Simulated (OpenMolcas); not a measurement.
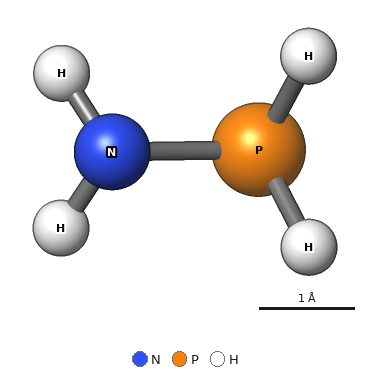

The structure (ball-and-stick view, seen on its broad side). Bond lengths as drawn: H–N 1.02 Å, H–P 1.40 Å and N–P 1.73 Å.

Energy and gradient calculation of PNH4 (part 1 of 2)

The run: energy and gradient calculation of PNH4, SMILES NP. Method and program: CASSCF/ANO-S-VDZ (OpenMolcas 26.06).

The geometry comes from this level: GFN2-xTB.

## What the program printed
```
--- Start Module: gateway ---

                                              &GATEWAY

                       available to each process: 1.9 GB of memory, 1 thread

++    Symmetry information:
      ---------------------

                    Character Table for C1

                             E
                    a        1  x, y, xy, Rz, z, xz, Ry, yz, Rx, I
--

++    Basis set information:
      ----------------------

      Basis set label: N.ANO-S...3S2P.

      Electronic valence basis set:
      ------------------
      Associated Effective Charge   7.000000 au
      Associated Actual Charge      7.000000 au
      Nuclear Model: Point charge

      Shell  nPrim  nBasis  Cartesian Spherical Contaminant
         s      10       3        X
         p       6       2        X

      Basis set label: P.ANO-S...4S3P.

      Electronic valence basis set:
      ------------------
      Associated Effective Charge  15.000000 au
      Associated Actual Charge     15.000000 au
      Nuclear Model: Point charge

      Shell  nPrim  nBasis  Cartesian Spherical Contaminant
         s      13       4        X
         p      10       3        X

      Basis set label: H.ANO-S...2S.

      Electronic valence basis set:
      ------------------
      Associated Effective Charge   1.000000 au
      Associated Actual Charge      1.000000 au
      Nuclear Model: Point charge

      Shell  nPrim  nBasis  Cartesian Spherical Contaminant
         s       7       2        X
--

++    Molecular structure info:
      -------------------------

                    ************************************************
                    **** Cartesian Coordinates / bohr, angstrom ****
                    ************************************************

     Center  Label                x              y              z                     x              y              z
        1      N1               0.517690      -1.407279       0.146794              0.273950      -0.744700       0.077680
        2      P2              -1.180304       1.359412      -0.185477             -0.624590       0.719370      -0.098150
        3      H3               0.128860      -2.598487      -1.310865              0.068190      -1.375060      -0.693680
        4      H4              -0.017612      -2.315935       1.753212             -0.009320      -1.225540       0.927760
        5      H5               0.379438       2.319261      -2.092645              0.200790       1.227300      -1.107380
        6      H6               0.171927       2.643047       1.688981              0.090980       1.398640       0.893770

                    ***************************************
                    *    InterNuclear Distances / bohr    *
                    ***************************************

               1 N1            2 P2            3 H3            4 H4            5 H5            6 H6
    1 N1       0.000000
    2 P2       3.263153        0.000000
    3 H3       1.922221        4.318029        0.000000
    4 H4       1.921662        4.314921        3.080562        0.000000
    5 H5       4.349862        2.644125        4.985801        6.036001        0.000000
    6 H6       4.347761        2.643830        6.039421        4.963018        3.801130        0.000000

                    *******************************************
                    *    InterNuclear Distances / angstrom    *
                    *******************************************

               1 N1            2 P2            3 H3            4 H4            5 H5            6 H6
    1 N1       0.000000
    2 P2       1.726786        0.000000
    3 H3       1.017196        2.285003        0.000000
    4 H4       1.016900        2.283358        1.630163        0.000000
    5 H5       2.301848        1.399211        2.638372        3.194114        0.000000
    6 H6       2.300736        1.399054        3.195924        2.626316        2.011471        0.000000

                    **************************************
                    *    Valence Bond Angles / degree    *
                    **************************************
                          Atom centers                 Phi
                      3 H3       1 N1       4 H4       106.53
                      5 H5       2 P2       6 H6        91.92
--

            Nuclear Potential Energy             62.29870021 au

--- Stop Module: gateway /rc=_RC_ALL_IS_WELL_ ---

--- Start Module: seward ---

                                              &SEWARD

                       available to each process: 1.9 GB of memory, 1 thread

               SEWARD will generate:
                  Multipole Moment integrals up to order  2
                  Kinetic Energy integrals
                  Nuclear Attraction integrals (point charge)
                  One-Electron Hamiltonian integrals
                  Velocity integrals
                  Orbital angular momentum around ( -0.5844   0.4580  -0.0745 )
                  Velocity quadrupole around ( -0.5844   0.4580  -0.0745 )
                  Two-Electron Repulsion integrals

                   Integrals are discarded if absolute value <: 1.00E-14
                   Integral cutoff threshold is set to       <: 1.00E-16

            Nuclear Potential Energy             62.29870021 au

      Basis set specifications :
      Symmetry species         a
      Basis functions           30

--- Stop Module: seward /rc=_RC_ALL_IS_WELL_ ---

--- Start Module: rasscf ---

                                              &RASSCF

                       available to each process: 1.9 GB of memory, 1 thread

      Header of the ONEINT file:
      --------------------------

      OrdInt status: non-squared

      Cartesian coordinates in angstrom:
      -----------------------------------------------------
      No.  Label        X            Y            Z
      -----------------------------------------------------
       1   N1         0.27395000  -0.74470000   0.07768000
       2   P2        -0.62459000   0.71937000  -0.09815000
       3   H3         0.06819000  -1.37506000  -0.69368000
       4   H4        -0.00932000  -1.22554000   0.92776000
       5   H5         0.20079000   1.22730000  -1.10738000
       6   H6         0.09098000   1.39864000   0.89377000
      -----------------------------------------------------
      Nuclear repulsion energy =   62.29870021

++    Wave function specifications:
      -----------------------------

      Number of closed shell electrons          18
      Number of electrons in active shells       8
      Max number of holes in RAS1 space          0
      Max nr of electrons in RAS3 space          0
      Number of inactive orbitals                9
      Number of active orbitals                  7
      Number of secondary orbitals              14
      Spin quantum number                      0.0
      State symmetry                             1
--

++    Orbital specifications:
      -----------------------

      Symmetry species                           1
                                                 a
      Frozen orbitals                            0
      Inactive orbitals                          9
      Active orbitals                            7
      RAS1 orbitals                              0
      RAS2 orbitals                              7
      RAS3 orbitals                              0
      Secondary orbitals                        14
      Deleted orbitals                           0
      Number of basis functions                 30
--

++    CI expansion specifications:
      ----------------------------

      Number of CSFs                           490
      Number of spin combinations              630
      Number of determinants                  1225
      Number of root(s) required                 1
      Root chosen for geometry opt.              1
      CI root used                               1

      highest root included in the CI            1
      max. size of the explicit Hamiltonian    200
--

++    Optimization specifications:
      ----------------------------

      RASSCF algorithm: Conventional
      Maximum number of macro iterations       200
      Maximum number of SX iterations          100
      Threshold for RASSCF energy            1.000E-08
      Threshold for max MO rotation          1.000E-01
      Threshold for max BLB element          1.000E-04
      Level shift parameter                  5.000E-01
      Make Quasi-Newton update
--

      The MO-coefficients are taken from the file:
      step2.RasOrb
      Title: RASSCF average (pseudo-natural) orbitals

      Total molecular charge    0.00

      ************************************************************************************************************************
      *                                            Wave function control section                                             *
      ************************************************************************************************************************

                                         RASSCF iterations: Energy and convergence statistics
                                         ----------------------------------------------------

          iter iter root      energy       change     param      element    value   shift minimum  type update hh:mm:ss
 Nr of preliminary CI iterations:   4
        1   1    5    1  -397.47963025    0.00E+00   1.73E-04    2  15 1 -2.11E-05   0.00   0.00    SX    NO    0:00:00
        2   1    5    1  -397.47963026   -1.98E-09   1.00E-04   13  25 1 -3.06E-06   0.00   0.00    SX    NO    0:00:00
        3   1    4    1  -397.47963026   -2.25E-10  -5.71E-05   13  25 1 -1.14E-06   0.00   0.00    SX    NO    0:00:00
        4   4    5    1  -397.47963033   -7.78E-08* -1.18E-04    2  15 1  1.37E-05   0.00   0.00    SX    NO    0:00:00
        5   1    4    1  -397.47963034   -1.01E-09  -3.43E-05    2  29 1  2.52E-06   0.00   1.29    QN   YES    0:00:00
      Convergence after  5 iterations
        6   1    4    1  -397.47963034   -9.55E-11  -3.43E-05    2  15 1 -7.79E-07   0.00   1.29    QN   YES    0:00:00

      ************************************************************************************************************************
                                                      Wave function printout:
                       occupation of active orbitals, and spin coupling of open shells (u,d: Spin up or down)
      ************************************************************************************************************************

      Note: transformation to natural orbitals
      has been made, which may change the order of the CSFs.

      printout of CI-coefficients larger than  0.05 for root  1
      energy=    -397.479630
      conf/sym  1111111     Coeff  Weight
             1  2222000  -0.98072 0.96182
            10  2220002   0.07810 0.00610
            74  2202020   0.09650 0.00931
           112  u2d2ud0   0.05239 0.00274
           171  0222200   0.05770 0.00333

      Natural orbitals and occupation numbers for root  1
      sym 1:   1.979644   1.999293   1.968692   1.974477   0.021225   0.031486   0.025184

      ************************************************************************************************************************
      *                                                    Final results                                                     *
      ************************************************************************************************************************

++    Final optimization conditions:
      ------------------------------

      Average CI energy                            -397.47963034
      RASSCF energy for state  1                   -397.47963034
      Super-CI energy                                -0.00000000
      RASSCF energy change                            0.00000000
      Max change in MO coefficients               6.164E-05
      Max non-diagonal density matrix element    -3.434E-05
      Maximum BLB matrix element                 -7.786E-07
      (orbital pair   2,  15 in symmetry   1)
      Norm of electronic gradient            2.168E-06
--

      Final state energy(ies):
      ------------------------

::    RASSCF root number  1 Total energy:   -397.47963034

++    Molecular orbitals:
      -------------------

      Pseudonatural active orbitals and approximate occupation numbers

      Molecular orbitals for symmetry species 1: a

      Orbital                 1         2         3         4         5         6         7         8         9        10
      Energy           -79.9850  -15.4135   -7.5343   -5.4275   -5.4268   -5.4237   -0.8797   -0.5345   -0.4401   -0.7260
      Occ. No.           2.0000    2.0000    2.0000    2.0000    2.0000    2.0000    2.0000    2.0000    2.0000    1.9796
```

Cost: the OpenMolcas run behind this (6 atoms in its input) needed 1.9 s on one thread of Intel Xeon 6975P-C (Granite Rapids). Launch command: `pymolcas step4.inp > step4.log`. The host was shared with other jobs.
